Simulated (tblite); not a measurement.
# C2H3BrSi (SMILES C#C[SiH2]Br) at GFN1-xTB

Aim: the energy difference between two shapes of C2H3BrSi at GFN1-xTB, from 2 runs. The job is set up through a Python script.

Program for the calculation: tblite 0.8.0.

15 further runs of the same task are left out: 15 set aside as unsound or not needed.

## Step 1: The system as given

C2H3BrSi: 7 atoms, total charge 0, spin state singlet. As SMILES, `C#C[SiH2]Br`. Geometry: optimised at GFN1-xTB.

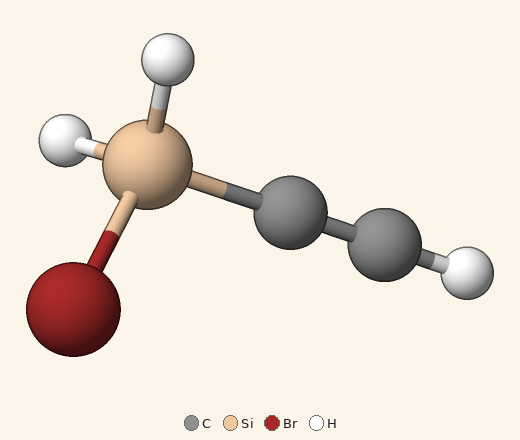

The structure, seen from a chosen angle (carbon grey, silicon light orange, bromine red, hydrogen white).

## Step 2: Vibrational wavenumbers at GFN1-xTB

The input, start.xyz:

```xyz
7

C     -1.197362    -1.454014    -0.694104
C     -0.443544    -0.623876    -0.234112
Si     0.696624     0.643580     0.457521
Br     0.260348     2.629764    -0.462115
H     -1.857267    -2.180854    -1.096862
H      0.485846     0.723616     1.885564
H      2.055355     0.261783     0.144108
```

The input, script.py:

```python
"""GFN1-xTB harmonic vibrations"""
import json
import numpy as np
from tblite.interface import Calculator
from tblite.interface import symbols_to_numbers
from ase.data import atomic_masses

symbols = list(map(str, np.loadtxt("start.xyz", skiprows=2, usecols=0, dtype=str, ndmin=1)))
numbers = np.array(symbols_to_numbers(symbols))
positions = np.loadtxt("start.xyz", skiprows=2, usecols=(1, 2, 3), ndmin=2) / 0.52917721

tb = Calculator("GFN1-xTB", numbers, positions, charge=0, uhf=0)
tb.set("verbosity", 0)
tb.set("accuracy", 0.01)
result = tb.singlepoint()
h = 0.005  # bohr
n = positions.size
H, D = np.zeros((n, n)), np.zeros((n, 3))
for a in range(n):
    g, d = [], []
    for sign in (1, -1):
        x = positions.ravel().copy()
        x[a] += sign * h
        tb.update(x.reshape(-1, 3))
        y = tb.singlepoint()
        g.append(y.get('gradient').ravel())
        d.append(y.get('dipole'))
    H[a], D[a] = (g[0] - g[1]) / (2 * h), (d[0] - d[1]) / (2 * h)
mass = np.repeat(atomic_masses[numbers], 3)
H = (H + H.T) / 2 / np.sqrt(np.outer(mass, mass))
# project out translations and rotations
com = positions - atomic_masses[numbers] @ positions / atomic_masses[numbers].sum()
T = [np.tile(v, len(numbers)) for v in np.eye(3)] + [np.cross(com, v).ravel() for v in np.eye(3)]
U, sv, _ = np.linalg.svd((np.array(T) * np.sqrt(mass)).T)
Q = U[:, (sv > 1e-3 * sv.max()).sum():]
w, V = np.linalg.eigh(Q.T @ H @ Q)
freq = np.sign(w) * np.sqrt(np.abs(w)) * 5140.487
inten = (((Q @ V).T / np.sqrt(mass)) @ D) ** 2
inten = inten.sum(axis=1) * 974.88
print(f"E = {result.get('energy'):.8f} Eh, max gradient {np.abs(result.get('gradient')).max():.2e} Eh/bohr")
print("mode   frequency/cm^-1   IR/(km/mol)")
for i, (v, s) in enumerate(zip(freq, inten), 1):
    print(f"{i:4d} {v:14.2f} {s:14.3f}")
zpe = freq[freq > 0].sum() / 2 / 219474.63
print(f"imaginary modes: {(freq < -10).sum()}, zero-point energy {zpe:.6f} Eh = {zpe * 627.5095:.4f} kcal/mol")
out = {k: np.asarray(result.get(k)).tolist() for k in ("energy", "gradient", "charges", "dipole", "orbital-energies", "orbital-occupations")}
out.update(symbols=symbols, positions=(positions * 0.529177210903).tolist(), frequencies=freq.tolist(), intensities=inten.tolist(), zpe=zpe)
json.dump(out, open("results.json", "w"))
```

The run is started by

```console
$ python script.py
```

The program printed:

```text
E = -11.57882334 Eh, max gradient 1.73e-05 Eh/bohr
mode   frequency/cm^-1   IR/(km/mol)
   1          91.52          1.236
   2         194.64          2.303
   3         282.70         24.338
   4         510.03        192.232
   5         510.71         46.168
   6         645.28          1.526
   7         651.56         59.787
   8         696.50         17.563
   9         702.51         36.768
  10         764.37        536.490
  11         852.78        300.769
  12        2161.09         54.855
  13        2237.85        334.988
  14        2242.18        133.652
  15        3333.54          0.019
imaginary modes: 0, zero-point energy 0.036171 Eh = 22.6977 kcal/mol
```

It took 1 s on 1 thread of Intel Xeon at 2.50GHz (Skylake/Cascade Lake), shared host.

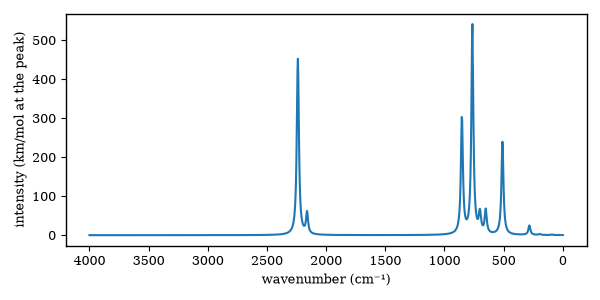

Harmonic infrared spectrum, unscaled, lines broadened by 10 cm⁻¹.

## Step 3: The distorted shape: energy and forces at GFN1-xTB

The input, xtb_job.py:

```python
import json
import numpy as np
from tblite.interface import Calculator

symbols = ["C", "C", "Si", "Br", "H", "H", "H"]
numbers = np.array([6, 6, 14, 35, 1, 1, 1])
positions = np.array([  # bohr
    [-2.046662, -2.898229, -2.671315],
    [-0.602023, -1.393214, -1.773204],
    [1.585845, 0.953713, -0.422616],
    [0.657725, 4.645652, -2.234297],
    [-3.313629, -4.208244, -3.465605],
    [0.900549, 1.467826, 3.612911],
    [4.188810, 0.404256, -1.117072],
])

tb = Calculator("GFN1-xTB", numbers, positions, charge=0, uhf=0)
tb.set("verbosity", 0)
tb.set("accuracy", 0.1)
tb.add("spin-polarization", 1.0)
wfn = tb.singlepoint()

print(f"Total energy: {wfn.get('energy') * 2625.4996:.8f} kJ/mol")
eps = np.atleast_2d(wfn.get("orbital-energies")) * 27.211386
occ = np.atleast_2d(wfn.get("orbital-occupations"))
filled = occ.sum(axis=0) if eps.shape[0] == 1 else occ[0]
homo = np.nonzero(filled > 0.5)[0].max()
print("  MO   occupation   energy/eV")
for i in range(max(0, homo - 4), min(eps.shape[1], homo + 5)):
    print(f"{i + 1:4d} {filled[i]:10.4f} {eps[0, i]:12.4f}")
mu = wfn.get("dipole") * 2.541746
print(f"dipole: {np.linalg.norm(mu):.4f} D, components " + " ".join(f"{c:.4f}" for c in mu))
q = wfn.get("charges")
g = wfn.get("gradient")
print("atom     charge      dE/dx        dE/dy        dE/dz   (Eh/bohr)")
for i, s in enumerate(symbols):
    print(f"{s:<2}{i + 1:<3} {q[i]:9.4f} {g[i, 0]:12.7f} {g[i, 1]:12.7f} {g[i, 2]:12.7f}")
print(f"gradient norm {np.linalg.norm(g):.6f} Eh/bohr")
out = {k: np.asarray(wfn.get(k)).tolist() for k in ("energy", "gradient", "charges", "dipole", "orbital-energies", "orbital-occupations")}
out.update(symbols=symbols, positions=(positions * 0.529177210903).tolist())
json.dump(out, open("results.json", "w"))
```

The run is started by

```console
$ python xtb_job.py
```

The program printed:

```text
Total energy: -30215.33079023 kJ/mol
  MO   occupation   energy/eV
   7     1.0000     -12.8504
   8     1.0000     -12.6111
   9     1.0000     -12.4108
  10     1.0000     -12.2726
  11     1.0000     -11.4112
  12     0.0000      -7.2425
  13     0.0000      -6.8188
  14     0.0000      -5.6587
  15     0.0000      -4.7400
dipole: 2.3324 D, components 0.3815 -2.0442 -1.0564
atom     charge      dE/dx        dE/dy        dE/dz   (Eh/bohr)
C 1     -0.0271    0.0090919    0.0093633    0.0052489
C 2     -0.0881   -0.0147001   -0.0126287   -0.0145472
Si3      0.3095    0.0087050   -0.0106618   -0.0443528
Br4     -0.0646    0.0008427   -0.0029554   -0.0012256
H 5      0.0579    0.0042706    0.0044590    0.0031929
H 6     -0.1395   -0.0113101    0.0102867    0.0595131
H 7     -0.0481    0.0030999    0.0021370   -0.0078292
gradient norm 0.082777 Eh/bohr
```

Wall time 0.54 s (1 thread of Intel Xeon at 2.50GHz (Skylake/Cascade Lake), shared host).

## Step 4: Results

At GFN1-xTB:

```
                                 quantity         value
                first shape: total energy  -11.57882 Eh
               first shape: dipole moment        1.54 D
                 first shape: HOMO energy     -12.17 eV
                 first shape: LUMO energy      -6.85 eV
               first shape: HOMO–LUMO gap       5.33 eV
    first shape: largest force on an atom    0.001 eV/Å
  first shape: lowest harmonic wavenumber       92 cm⁻¹
 first shape: highest harmonic wavenumber     3334 cm⁻¹
           first shape: zero-point energy   95.0 kJ/mol
            distorted shape: total energy  -11.50841 Eh
           distorted shape: dipole moment        2.33 D
             distorted shape: HOMO energy     -11.41 eV
             distorted shape: LUMO energy      -7.24 eV
           distorted shape: HOMO–LUMO gap       4.17 eV
distorted shape: largest force on an atom    3.160 eV/Å
   energy change with the atoms displaced      1.916 eV
```

What this shows: With the atoms displaced the energy rises by 1.92 eV (185 kJ/mol). All 15 modes (first shape) are real, so the shape is a minimum at this level.
